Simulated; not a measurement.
# States layer by layer in IrCl₃ bilayer

The density of states of IrCl₃ bilayer, projected onto the atoms of each layer (PBEsol-D3(BJ), 12 × 12 k-points in the plane). Symbols along the top name the layers, the dashed line is the valence edge. The brightest or darkest 1 % of values share one colour.

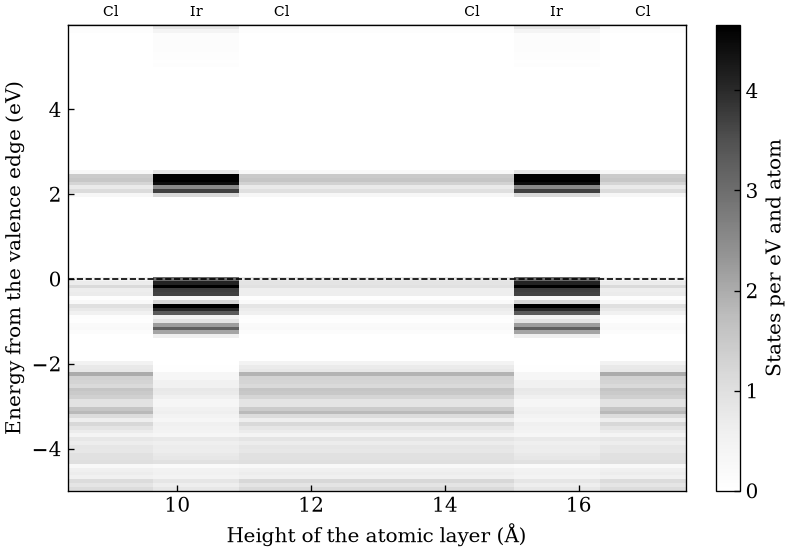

On this mesh of k-points the gap is 1.97 eV, and no layer has states in it. In the top 1 eV of the valence band the Ir layers at 10.3 and 15.7 Å have the most states per atom (3.04 per eV), in the lowest 1 eV of the conduction band the Ir layers at 10.3 and 15.7 Å (1.89). Spin–orbit coupling is left out. The sheet is a model: the run doesn't tell whether it can be made.

Values given without a source come from calculations.

Cost of the run (SCF, bands and DOS, PBEsol-D3(BJ), IrCl3, 16 atoms, k-mesh 12×12×1, cutoff 420 eV): 3 min of wall time on 4 threads of Arm Neoverse V1, shared host.
